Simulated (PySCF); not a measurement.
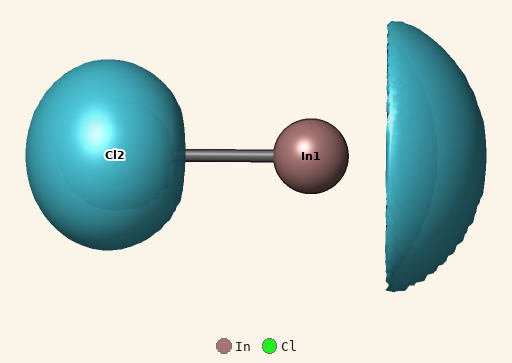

InCl. Isosurface of the electron localisation function at 0.8 (cyan), seen from one side. Only the valence region is drawn (cores and ρ < 0.01 e/Å³ removed).

Core potentials replace the inner electrons of In.

All numbers below come from PySCF 2.14.0, PBE0/def2-SVP, non-relativistic Hamiltonian with scalar-relativistic core potentials where named, at a bond length of 2.434 Å.

Q: Describe the localisation domains.

A: At this value the surface marks out one lobe on In, pointing away from the bonds (lone pairs) and one region wrapped around Cl (its valence shell).

Values along some short contacts:
In–Cl (2.43 Å): the ELF peaks at about 0.85 in the valence shell of Cl, 0.8 Å from its nucleus, and drops to about 0.15 between the two atoms.
